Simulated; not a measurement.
# Li5Sc: what a guessed cell relaxes into

The task: take a trial cell of Li5Sc to zero force and stress.

Program: an electronic-structure code. Level of theory: DFT PBE, scalar-relativistic, plane waves, PAW. These are calculated values, not measurements.

### Step 1. The system as given

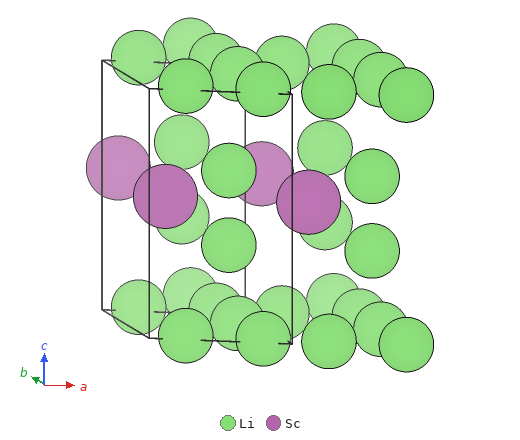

The starting structure, seen slightly off an axis (lithium green, scandium pink). 2×2×1 cells are drawn. Atoms on the faces are drawn again on the opposite ones.

Coordinates:

```cif
data_structure
_symmetry_space_group_name_H-M 'P-6m2'
_symmetry_Int_Tables_number 187
_cell_length_a 3.8565
_cell_length_b 3.8565
_cell_length_c 6.7366
_cell_angle_alpha 90.000
_cell_angle_beta 90.000
_cell_angle_gamma 120.000
_cell_volume 86.77
loop_
_atom_site_label
_atom_site_type_symbol
_atom_site_symmetry_multiplicity
_atom_site_Wyckoff_symbol
_atom_site_fract_x
_atom_site_fract_y
_atom_site_fract_z
_atom_site_occupancy
Li1 Li 3 j 0.51357 0.48643 0.00000 1
Li2 Li 2 h 0.33333 0.66667 0.64942 1
Sc1 Sc 1 b 0.00000 0.00000 0.50000 1
```

The cell is invented: random cell by space group and Wyckoff sites (P-6m2, No. 187). Lengths come from tabulated atomic sizes and are only a guess.

### Step 2. A first look at the guess

Contents of input.yaml:

```yaml
crystal:
  lattice:
    - [3.85647953, 0.0, 0.0]
    - [-1.92823976, 3.33980924, 0.0]
    - [0.0, 0.0, 6.73661653]
  atoms:
    - { symbol: Li, position: [0.84690696, 0.15309304, 0.0] }
    - { symbol: Li, position: [0.84690696, 0.69381391, 0.0] }
    - { symbol: Li, position: [0.30618609, 0.15309304, 0.0] }
    - { symbol: Li, position: [0.66666667, 0.33333333, 0.64942457] }
    - { symbol: Li, position: [0.66666667, 0.33333333, 0.35057543] }
    - { symbol: Sc, position: [0.33333333, 0.66666667, 0.5] }
basis:
  ecutwfc: 420
kpoints:
  mp_grid: { grid: [6, 6, 4] }
hamiltonian:
  xc: pbe
scf:
  occupations: { method: gaussian, width: 0.1 }
  lower_state_search: "off"
output:
  forces: true
  stress: true
  eigenvalues: true
```

The run is started by

```console
$ dft run input.yaml --threads 1 --pin off --max-ram 2560MiB --backend cpu --events-out ev --progress --plain --runs-dir out
```

Log, shortened:

```text
[...]
SCF converged after 8 iterations
Free energy (F): -3151.312593 eV
[...]
E sigma→0 (E₀):  -3151.300553 eV
Entropy (-TS):   -0.024081 eV (-4.014 meV/atom)
Fermi energy:    5.131017 eV
[...]
--- Forces (eV/Å), atoms counted from 1 ---
  atom   1  Li    -1.16025399     0.66987296     0.00000000
  atom   2  Li    -0.00000000    -1.33974591     0.00000000
  atom   3  Li     1.16025399     0.66987295     0.00000000
  atom   4  Li    -0.00000000    -0.00000000     3.31332580
  atom   5  Li    -0.00000000    -0.00000000    -3.31332580
  atom   6  Sc     0.00000000     0.00000000     0.00000000
[...]
--- Stress (GPa, compression-positive) ---
       25.380683      -0.000000       0.000000
       -0.000000      25.380683       0.000000
        0.000000       0.000000       7.333592
  P = ⅓ Tr σ = 19.3650 GPa (193.650 kbar)
--- Band table (eV; the first three rows and the last of 21) ---
  k-point 0: bands = ["-44.7111", "-43.7149", "-42.9401", "-42.9401", "-41.0942", "-40.9360", "-23.5089", "-23.2937", "-23.2937", "0.6374", "2.2679", "2.8160", "5.3258", "5.3258", "6.0899", "6.6533", "6.6533", "7.2361", "9.0880"]
[...]
```

It took 3.4 s on 1 thread of Intel Xeon at 2.70GHz, shared host; peak memory 0.34 GiB.

Read-out: pressure 19.4 GPa, largest force 3.31 eV/Å, gap on this mesh none (metal). A cheap, loose relaxation comes first.

### Step 3. Rough relaxation on the coarse mesh

input.yaml: that of step 2 with these lines changed.

```diff
@@ -25 +25,6 @@
   eigenvalues: true
+relax:
+  adjacent_minimum: "off"
+  f_tol: 0.04
+  max_steps: 70
+  cell: { stress_tol: 0.4 }
```

The run is started by

```console
$ dft run input.yaml --threads 1 --pin off --max-ram 2560MiB --backend cpu --events-out ev --progress --plain --runs-dir out
```

Log:

```text
Warning: RAYON_NUM_THREADS=1 ignored (pool sized by the plan → 1); use --threads N
Engine: dft, x86_64-unknown-linux-gnu
Pseudopotentials: kind: paw
Pseudopotential: Li, paw, valence charge 3, recommended cutoff 420 eV (normal), Li.paw
Pseudopotential: Sc, paw, valence charge 11, recommended cutoff 420 eV (normal), Sc.paw
Functional definition: PBE
  parameter kappa = 0.804
  parameter beta = 0.06672455060314922
  exchange = pbe_x(kappa = kappa, mu = beta*pi^2/3)
  correlation = pbe_c(beta = beta)
Crystal: 6 atoms, lattice volume = 86.767 Å³
Basis set: ecut = 420 eV, 1703 PW (Γ), exchange–correlation on 54×54×96 points (8 copies of the dense FFT grid, shifted against one another)
Bands: 19, of which v1, the nominal top of the filled ones, is band 13 counted from 1 (12 counted from 0)
Symmetry: 12 space group operations
Space group: P-6m2 (ITA 187), of the structure as read, at distance tolerance 4.4e-5 Å
k-points: 21 of 144 (time reversal used)
Non-local potential: Li, projectors of the file, l = 0: 3, l = 1: 2, l = 2: 1
Non-local potential: Sc, projectors of the file, l = 0: 3, l = 1: 2, l = 2: 3, l = 3: 1
PAW form: soft (Blöchl's): semilocal exchange-correlation on the pseudo side does not see the compensation charge
PAW one-centre angular grid: Li, 110 points (default); XC on 64 Gauss nodes
PAW one-centre angular grid: Sc, 590 points (default); XC on 64 Gauss nodes
Initial density: superposition of atomic densities (neutral atoms: chi_scale 0, normalization atom), corrected by the library's trained network
Initial wavefunctions: pseudopotential atomic-orbital guess
Functional: x = pbe(κ = 0.804, μ = 0.2195149727645171), c = pbe(β = 0.06672455060314922)
SCF iter   1: F=—  HF=-3151.491674 eV  |F-HF|=—  |Δ(HF+E_count)|=         —  Δρ=1.72e-2  dr2=1.55e0  ethr=1.77e-3  ⟨swp⟩=5.0  Hψ=1843  notcnv=0
preconditioner: auto → Kerker (q_TF=auto, 2.232 Å⁻¹)  [metal: Δε(μ)=0.083 eV  Ē_g=2.999 eV  σ=0.100 eV  W_gap=0.42  n_scr=22 (ndim 8)  ℏωp=11.3 eV  f_vac=0.000  D(μ)=2.56/eV (n_scr^D=22)]
SCF iter   2: F=—  HF=-3151.369487 eV  |F-HF|=—  |Δ(HF+E_count)|=   1.22e-1  Δρ=9.44e-3  dr2=5.21e-1  ethr=1.77e-3  ⟨swp⟩=1.8  Hψ=593  notcnv=0  defer=14
SCF iter   3: F=—  HF=-3151.316925 eV  |F-HF|=—  |Δ(HF+E_count)|=   5.26e-2  Δρ=3.72e-3  dr2=3.67e-2  ethr=1.77e-3  ⟨swp⟩=2.0  Hψ=602  notcnv=0  defer=14
SCF iter   4: F=—  HF=-3151.316151 eV  |F-HF|=—  |Δ(HF+E_count)|=   7.74e-4  Δρ=2.90e-3  dr2=4.18e-2  ethr=1.41e-4  ⟨swp⟩=1.5  Hψ=513  notcnv=0  defer=16
SCF iter   5: F=—  HF=-3151.312613 eV  |F-HF|=—  |Δ(HF+E_count)|=   3.54e-3  Δρ=2.18e-4  dr2=1.33e-4  ethr=1.41e-4  ⟨swp⟩=1.2  Hψ=392  notcnv=0  defer=16
SCF iter   6: F=—  HF=-3151.312584 eV  |F-HF|=—  |Δ(HF+E_count)|=   2.88e-5  Δρ=7.14e-5  dr2=1.40e-5  ethr=5.13e-7  ⟨swp⟩=2.0  Hψ=440  notcnv=0  defer=16
SCF iter   7: F=—  HF=-3151.312593 eV  |F-HF|=—  |Δ(HF+E_count)|=   9.69e-6  Δρ=2.42e-5  dr2=2.43e-6  ethr=5.37e-8  ⟨swp⟩=1.0  Hψ=391  notcnv=0  defer=17
SCF iter   8: F=-3151.312593 eV  HF=-3151.312593 eV  |F-HF|=3.10e-10  |Δ(HF+E_count)|=   1.95e-7  Δρ=1.17e-6  dr2=1.54e-9  ethr=3.85e-10  ⟨swp⟩=5.8  Hψ=1445  notcnv=0
SCF 1 converged in 8 iterations: F = -3151.312593 eV  dr2 = 1.54e-9
relax step   1: F+E_penalty+E_count = -3151.31259328 eV  Δ(F+E_penalty+E_count) = +0.000e0 eV  max|allowed force component| = 3.313e0 eV/Å  Δτ_max = 0.0000 Å  P = +19.365 GPa  Ω = 86.767 Å³  (8 SCF iters, dr2 threshold 1.00e-7 eV, accepted)
Crystal: 6 atoms, lattice volume = 94.880 Å³
Basis set: ecut = 420 eV, 1835 PW (Γ), exchange–correlation on 54×54×96 points (8 copies of the dense FFT grid, shifted against one another)
Initial density: handed on by an earlier stage of this run
Initial wavefunctions: those handed on with the density
SCF iter   1: F=—  HF=-3153.160627 eV  |F-HF|=—  |Δ(HF+E_count)|=         —  Δρ=1.55e-2  dr2=1.13e0  ethr=3.10e-3  ⟨swp⟩=5.6  Hψ=1751  notcnv=0
preconditioner: auto → Kerker (q_TF=auto, 2.199 Å⁻¹)  [metal: Δε(μ)=0.014 eV  Ē_g=2.929 eV  σ=0.100 eV  W_gap=0.08  n_scr=22 (ndim 8)  ℏωp=10.8 eV  f_vac=0.000  D(μ)=4.68/eV (n_scr^D=36)]
SCF iter   2: F=—  HF=-3153.072923 eV  |F-HF|=—  |Δ(HF+E_count)|=   8.77e-2  Δρ=7.03e-3  dr2=2.43e-1  ethr=3.10e-3  ⟨swp⟩=1.2  Hψ=575  notcnv=0  defer=9
SCF iter   3: F=—  HF=-3153.047910 eV  |F-HF|=—  |Δ(HF+E_count)|=   2.50e-2  Δρ=1.32e-3  dr2=2.97e-3  ethr=9.36e-4  ⟨swp⟩=2.0  Hψ=454  notcnv=0  defer=17
SCF iter   4: F=—  HF=-3153.047665 eV  |F-HF|=—  |Δ(HF+E_count)|=   2.44e-4  Δρ=3.16e-4  dr2=2.10e-4  ethr=1.14e-5  ⟨swp⟩=2.0  Hψ=449  notcnv=0  defer=17
SCF iter   5: F=—  HF=-3153.047629 eV  |F-HF|=—  |Δ(HF+E_count)|=   3.66e-5  Δρ=9.75e-5  dr2=1.92e-5  ethr=8.06e-7  ⟨swp⟩=1.7  Hψ=441  notcnv=0  defer=19
SCF iter   6: F=—  HF=-3153.047626 eV  |F-HF|=—  |Δ(HF+E_count)|=   2.39e-6  Δρ=2.80e-5  dr2=2.11e-6  ethr=7.38e-8  ⟨swp⟩=1.8  Hψ=434  notcnv=0  defer=19
SCF iter   7: F=-3153.047626 eV  HF=-3153.047626 eV  |F-HF|=4.99e-8  |Δ(HF+E_count)|=   3.26e-7  Δρ=7.21e-6  dr2=1.12e-7  ethr=2.31e-9  ⟨swp⟩=7.4  Hψ=1574  notcnv=0
SCF 2 converged in 7 iterations: F = -3153.047626 eV  dr2 = 1.12e-7
relax step   2: F+E_penalty+E_count = -3153.04762575 eV  Δ(F+E_penalty+E_count) = -1.735e0 eV  max|allowed force component| = 1.636e0 eV/Å  Δτ_max = 0.1348 Å  P = +13.046 GPa  Ω = 94.880 Å³  energy of the carried Pulay correction = -5.468e-4 eV  (7 SCF iters, dr2 threshold 6.00e-7 eV, accepted)
Crystal: 6 atoms, lattice volume = 105.487 Å³
Basis set: ecut = 420 eV, 2045 PW (Γ), exchange–correlation on 54×54×96 points (8 copies of the dense FFT grid, shifted against one another)
iter 1 solved again at ethr=4.44e-4 eV; its pass at ethr=3.10e-3 eV (dr2=1.16e-1 eV) is discarded
SCF iter   1: F=—  HF=-3154.110782 eV  |F-HF|=—  |Δ(HF+E_count)|=         —  Δρ=5.26e-3  dr2=1.16e-1  ethr=4.44e-4  ⟨swp⟩=1.0  Hψ=2307  notcnv=0
preconditioner: auto → Kerker (q_TF=auto, 2.160 Å⁻¹)  [metal: Δε(μ)=0.038 eV  Ē_g=2.611 eV  σ=0.100 eV  W_gap=0.21  n_scr=22 (ndim 8)  ℏωp=10.2 eV  f_vac=0.000  D(μ)=4.24/eV (n_scr^D=34)]
SCF iter   2: F=—  HF=-3154.099443 eV  |F-HF|=—  |Δ(HF+E_count)|=   1.13e-2  Δρ=3.06e-3  dr2=3.58e-2  ethr=4.44e-4  ⟨swp⟩=1.0  Hψ=399  notcnv=0
SCF iter   3: F=—  HF=-3154.094453 eV  |F-HF|=—  |Δ(HF+E_count)|=   4.99e-3  Δρ=5.44e-4  dr2=5.38e-4  ethr=1.38e-4  ⟨swp⟩=1.7  Hψ=432  notcnv=0
SCF iter   4: F=—  HF=-3154.094349 eV  |F-HF|=—  |Δ(HF+E_count)|=   1.04e-4  Δρ=1.48e-4  dr2=5.31e-5  ethr=2.07e-6  ⟨swp⟩=2.0  Hψ=633  notcnv=0
SCF iter   5: F=—  HF=-3154.094340 eV  |F-HF|=—  |Δ(HF+E_count)|=   9.38e-6  Δρ=4.75e-5  dr2=7.57e-6  ethr=2.04e-7  ⟨swp⟩=1.5  Hψ=509  notcnv=0
SCF iter   6: F=-3154.094338 eV  HF=-3154.094338 eV  |F-HF|=7.92e-8  |Δ(HF+E_count)|=   1.24e-6  Δρ=1.08e-5  dr2=2.46e-7  ethr=2.31e-9  ⟨swp⟩=3.3  Hψ=1597  notcnv=0
SCF 3 converged in 6 iterations: F = -3154.094338 eV  dr2 = 2.46e-7
relax step   3: F+E_penalty+E_count = -3154.09433829 eV  Δ(F+E_penalty+E_count) = -1.047e0 eV  max|allowed force component| = 9.222e-1 eV/Å  Δτ_max = 0.0894 Å  P = +8.221 GPa  Ω = 105.487 Å³  energy of the carried Pulay correction = -1.193e-3 eV  (6 SCF iters, dr2 threshold 6.00e-7 eV, accepted)
[... from here on, the SCF cycles and remarks between the steps are left out ...]
relax step   4: F+E_penalty+E_count = -3154.70597728 eV  Δ(F+E_penalty+E_count) = -6.116e-1 eV  max|allowed force component| = 4.979e-1 eV/Å  Δτ_max = 0.0344 Å  P = +5.080 GPa  Ω = 116.493 Å³  energy of the carried Pulay correction = -1.792e-3 eV  (6 SCF iters, dr2 threshold 6.00e-7 eV, accepted)
relax step   5: F+E_penalty+E_count = -3155.06829273 eV  Δ(F+E_penalty+E_count) = -3.623e-1 eV  max|allowed force component| = 1.805e-1 eV/Å  Δτ_max = 0.0206 Å  P = +2.757 GPa  Ω = 127.886 Å³  energy of the carried Pulay correction = -2.350e-3 eV  (6 SCF iters, dr2 threshold 6.00e-7 eV, accepted)
relax step   6: F+E_penalty+E_count = -3155.24199480 eV  Δ(F+E_penalty+E_count) = -1.737e-1 eV  max|allowed force component| = 6.509e-2 eV/Å  Δτ_max = 0.0239 Å  P = +0.878 GPa  Ω = 139.036 Å³  energy of the carried Pulay correction = -2.843e-3 eV  (7 SCF iters, dr2 threshold 6.00e-7 eV, accepted)
relax step   7: F+E_penalty+E_count = -3155.27608552 eV  Δ(F+E_penalty+E_count) = -3.409e-2 eV  max|allowed force component| = 2.433e-2 eV/Å  Δτ_max = 0.0069 Å  P = -0.097 GPa  Ω = 144.596 Å³  energy of the carried Pulay correction = -3.071e-3 eV  (6 SCF iters, dr2 threshold 6.00e-7 eV, accepted)
relax step   8: F+E_penalty+E_count = -3155.27867193 eV  Δ(F+E_penalty+E_count) = -2.586e-3 eV  max|allowed force component| = 8.616e-3 eV/Å  Δτ_max = 0.0057 Å  P = -0.092 GPa  Ω = 143.944 Å³  energy of the carried Pulay correction = -3.045e-3 eV  (7 SCF iters, accepted)
relax step   9: F+E_penalty+E_count = -3155.41329520 eV  Δ(F+E_penalty+E_count) = -1.346e-1 eV  max|allowed force component| = 9.999e-3 eV/Å  Δτ_max = 0.0000 Å  P = +1.134 GPa  Ω = 143.944 Å³  stress off target by 1.65e0 GPa  SCF on the basis re-selected at this cell (its energy is not comparable with the rows above)  (6 SCF iters)
relax step  10: F+E_penalty+E_count = -3155.48781647 eV  Δ(F+E_penalty+E_count) = -7.452e-2 eV  max|allowed force component| = 2.327e-2 eV/Å  Δτ_max = 0.0048 Å  P = +0.389 GPa  Ω = 152.027 Å³  energy of the carried Pulay correction = -2.530e-4 eV  (6 SCF iters, dr2 threshold 6.00e-7 eV, accepted)
relax step  11: F+E_penalty+E_count = -3155.50939306 eV  Δ(F+E_penalty+E_count) = -2.158e-2 eV  max|allowed force component| = 2.343e-2 eV/Å  Δτ_max = 0.0024 Å  P = -0.032 GPa  Ω = 157.200 Å³  energy of the carried Pulay correction = -3.937e-4 eV  (6 SCF iters, dr2 threshold 6.00e-7 eV, accepted)
Basis set: ecut = 420 eV, 3051 PW (Γ), exchange–correlation on 72×72×90 points (8 copies of the dense FFT grid, shifted against one another)
iter 1 solved again at ethr=4.17e-7 eV; its pass at ethr=3.10e-3 eV (dr2=1.09e-4 eV) is discarded
SCF iter   1: F=—  HF=-3155.508645 eV  |F-HF|=—  |Δ(HF+E_count)|=         —  Δρ=2.67e-4  dr2=4.63e-6  ethr=4.17e-7  ⟨swp⟩=2.8  Hψ=2824  notcnv=0
preconditioner: auto → Kerker (q_TF=auto, 2.021 Å⁻¹)  [metal: Δε(μ)=0.056 eV  Ē_g=1.926 eV  σ=0.100 eV  W_gap=0.30  n_scr=22 (ndim 8)  ℏωp=8.4 eV  f_vac=0.000  D(μ)=6.63/eV (n_scr^D=58)]
SCF iter   2: F=—  HF=-3155.509481 eV  |F-HF|=—  |Δ(HF+E_count)|=   8.36e-4  Δρ=1.35e-4  dr2=8.15e-7  ethr=1.78e-8  ⟨swp⟩=2.0  Hψ=650  notcnv=0
SCF iter   3: F=—  HF=-3155.509741 eV  |F-HF|=—  |Δ(HF+E_count)|=   2.60e-4  Δρ=2.03e-5  dr2=1.61e-7  ethr=3.14e-9  ⟨swp⟩=2.0  Hψ=654  notcnv=0
SCF iter   4: F=—  HF=-3155.509747 eV  |F-HF|=—  |Δ(HF+E_count)|=   5.41e-6  Δρ=3.56e-6  dr2=3.24e-8  ethr=6.18e-10  ⟨swp⟩=2.0  Hψ=487  notcnv=0
SCF iter   5: F=—  HF=-3155.509747 eV  |F-HF|=—  |Δ(HF+E_count)|=   8.17e-8  Δρ=1.32e-6  dr2=9.57e-9  ethr=1.25e-10  ⟨swp⟩=1.0  Hψ=399  notcnv=0
SCF iter   6: F=-3155.509747 eV  HF=-3155.509747 eV  |F-HF|=3.50e-10  |Δ(HF+E_count)|=  4.85e-10  Δρ=3.55e-7  dr2=6.69e-10  ethr=1.48e-11  ⟨swp⟩=4.2  Hψ=1139  notcnv=0
SCF 12 converged in 6 iterations: F = -3155.509747 eV  dr2 = 6.69e-10
relax step  12: F+E_penalty+E_count = -3155.50974681 eV  Δ(F+E_penalty+E_count) = -3.537e-4 eV  max|allowed force component| = 2.334e-2 eV/Å  Δτ_max = 0.0000 Å  P = -0.031 GPa  Ω = 157.200 Å³  stress off target by 6.12e-2 GPa  SCF on the basis re-selected at this cell (its energy is not comparable with the rows above)  (6 SCF iters)
basis re-selected at this cell: Δ(F+E_penalty+E_count) = -3.537e-4 eV, ΔP = +0.000 GPa vs the last step (what re-selecting the basis moved, of the pressure what is left beyond the Pulay correction that the steps carried, after the strain that the cell walked since its last selection, with what the two solves' SCF thresholds leave and, on support functions, any second-order correction that the steps lacked; it is no measure of the basis error at this ecutwfc). The dense FFT grid was sized anew with the basis: this SCF ran on 36×36×45 points, the steps before it on 36×36×48, so part of this shift can come from that change (see relax.cell in the input reference). This SCF's stress stands 6.12e-2 GPa from its target on what of the cell is left free (relax.cell.stress_tol is 4.00e-1 GPa) and its largest allowed force component is 2.33e-2 eV/Å (relax.f_tol is 4.00e-2 eV/Å): within both
SCF converged after 6 iterations
Free energy (F): -3155.509747 eV
Harris-Foulkes:  -3155.509747 eV  (|F-HF|=3.50e-10)
Internal energy: -3155.476562 eV  (E = F + TS)
E sigma→0 (E₀):  -3155.493154 eV
Entropy (-TS):   -0.033185 eV (-5.531 meV/atom)
Fermi energy:    1.500368 eV
--- Per-component energies (eV) ---
  E_band       = -715.417754
  E_kinetic    = 362.300050
  E_local      = -1930.053324  (includes V_loc(G=0)·N_el)
  E_nonlocal   = -81.653126
  E_hartree    = 650.985074
  E_xc         = -151.023546
  E_vxc        = -189.057733  (∫ρ·V_xc dr)
  E_paw        = -1060.560449  (= ΣΔE_a)
  E_vpaw       = -178.923369  (= ΣTr[D̂ρ^β])
  E_aug_tail   = 0.000097  (compensation charges beyond the density's cutoff)
  E_ewald      = -945.471338
  E_smearing   = -0.033185  (= −TS)
  E_closure    = -0.000000  (closes the sum)
  Σ components = -3155.509747   (vs F -3155.509747, Δ=0.00e0)
--- Forces (eV/Å), atoms counted from 1 ---
  atom   1  Li     0.02021383    -0.01167046     0.00000000
  atom   2  Li     0.00000000     0.02334092     0.00000000
  atom   3  Li    -0.02021383    -0.01167046     0.00000000
  atom   4  Li     0.00000000     0.00000000     0.00303468
  atom   5  Li     0.00000000     0.00000000    -0.00303468
  atom   6  Sc     0.00000000     0.00000000     0.00000000
  max |Σ_I F_I| component: 2.89e-17 eV/Å
--- Stress (GPa, compression-positive) ---
       -0.061237      -0.000000       0.000000
       -0.000000      -0.061237       0.000000
        0.000000       0.000000       0.028922
  P = ⅓ Tr σ = -0.0312 GPa (-0.312 kbar)
--- Band table (eV; the first three rows and the last of 21) ---
  k-point 0: bands = ["-49.5113", "-45.2927", "-45.2451", "-45.2451", "-44.8485", "-44.8106", "-28.1325", "-28.0679", "-28.0679", "-1.8837", "0.6804", "0.8982", "1.6802", "1.6802", "2.1907", "2.1907", "2.2297", "2.8932", "3.5991"]
  k-point 1: bands = ["-49.5113", "-45.2927", "-45.2451", "-45.2451", "-44.8489", "-44.8101", "-28.1326", "-28.0679", "-28.0679", "-1.7021", "-0.2720", "1.6297", "1.6891", "1.6891", "2.0973", "2.0973", "2.2433", "3.3409", "3.9264"]
  k-point 2: bands = ["-49.5113", "-45.2926", "-45.2451", "-45.2451", "-44.8494", "-44.8097", "-28.1326", "-28.0679", "-28.0679", "-1.2735", "-1.0169", "1.7004", "1.7004", "1.8538", "2.0173", "2.0173", "2.2551", "4.0952", "4.5472"]
  k-point 20: bands = ["-49.5113", "-45.2761", "-45.2618", "-45.2451", "-44.8494", "-44.8097", "-28.1325", "-28.0684", "-28.0684", "0.2424", "0.6701", "0.6708", "0.7098", "0.8590", "1.1034", "2.2872", "2.3357", "2.4494", "2.6202"]
--- Relaxed structure (10 steps of the walk, 10 accepted, 2 SCFs on fresh bases) ---
  F+E_penalty+E_count = -3155.50974681 eV   max|allowed force component| = 2.334e-2 eV/Å   (the final SCF, on the basis selected at the relaxed cell)
  cell:  # Å, volume = 157.2001 Å³
    - [5.275788568658057, -3.949169206391282e-9, 0.0]
    - [-2.637894280908948, 4.568966927428003, 0.0]
    - [0.0, 0.0, 6.521498440655404]
  atoms:
    - { symbol: Li, position: [0.8390324986615081, 0.1609675013384921, 3.6480107088720943e-19] }
    - { symbol: Li, position: [0.8390324986615081, 0.6780649973230162, 3.6480107088720943e-19] }
    - { symbol: Li, position: [0.3219350026769842, 0.16096750133849216, 3.6480107088720943e-19] }
    - { symbol: Li, position: [0.6666666666666669, 0.3333333333333333, 0.6823896656515541] }
    - { symbol: Li, position: [0.6666666666666669, 0.3333333333333333, 0.31761033434844627] }
    - { symbol: Sc, position: [0.33333333333333337, 0.6666666666666666, 0.5] }
```

Run time: 56 s. Hardware: 1 thread of Intel Xeon at 2.70GHz, shared host; peak memory 0.41 GiB.

The steps of the relaxation:

| step | E - E(step 1) (eV/cell) | largest force component (eV/Å) | pressure (GPa) | volume (Å³) |
| --- | --- | --- | --- | --- |
| 1 | 0.0000 | 3.3133 | 19.36 | 86.77 |
| 2 | -1.7350 | 1.6364 | 13.05 | 94.88 |
| 3 | -2.7817 | 0.9222 | 8.22 | 105.49 |
| 4 | -3.3934 | 0.4979 | 5.08 | 116.49 |
| 5 | -3.7557 | 0.1805 | 2.76 | 127.89 |
| 6 | -3.9294 | 0.0651 | 0.88 | 139.04 |
| 7 | -3.9635 | 0.0243 | -0.10 | 144.60 |
| 8 | -3.9661 | 0.0086 | -0.09 | 143.94 |
| 9 | -4.1007 | 0.0100 | 1.13 | 143.94 |
| 10 | -4.1752 | 0.0233 | 0.39 | 152.03 |
| 11 | -4.1968 | 0.0234 | -0.03 | 157.20 |
| 12 | -4.1972 | 0.0233 | -0.03 | 157.20 |

Step 1 is the start. Steps 9, 12 each repeat the geometry before them on a plane-wave basis chosen anew, so the energy can jump there without any move.

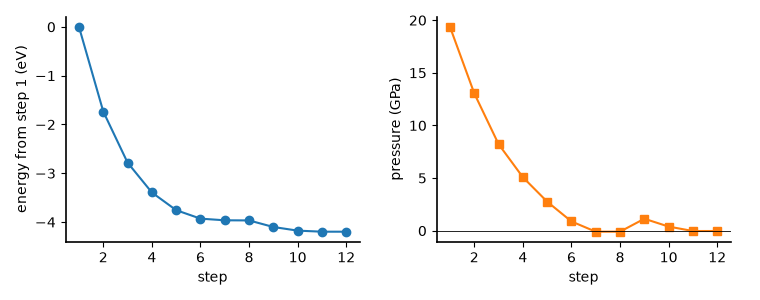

Energy and pressure along the relaxation.

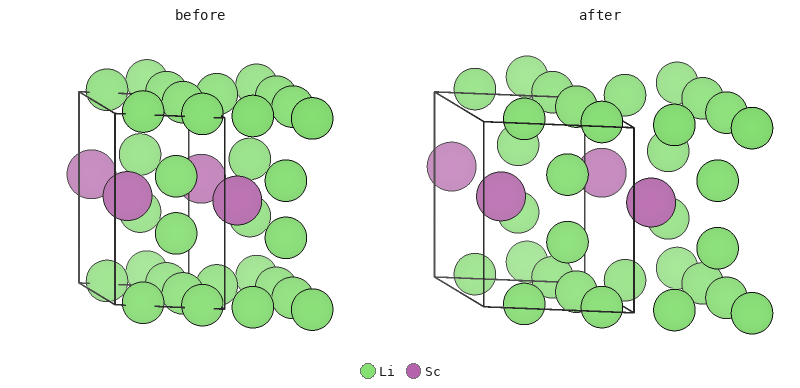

Before and after, at one scale.

|  | before | after | change |
| --- | --- | --- | --- |
| a (Å) | 3.856 | 5.276 | +36.8 % |
| b (Å) | 3.856 | 5.276 | +36.8 % |
| c (Å) | 6.737 | 6.521 | -3.2 % |
| volume (Å³/atom) | 14.46 | 26.20 | +81.2 % |
| shortest distance (Å) | 1.771 | 2.379 | +34.3 % |
| space group (0.01 Å) | P-6m2 | P-6m2 | same |

The run keeps the 12 symmetry operations of the start, so it could not have lowered the symmetry.

[end of part 1 of 2]
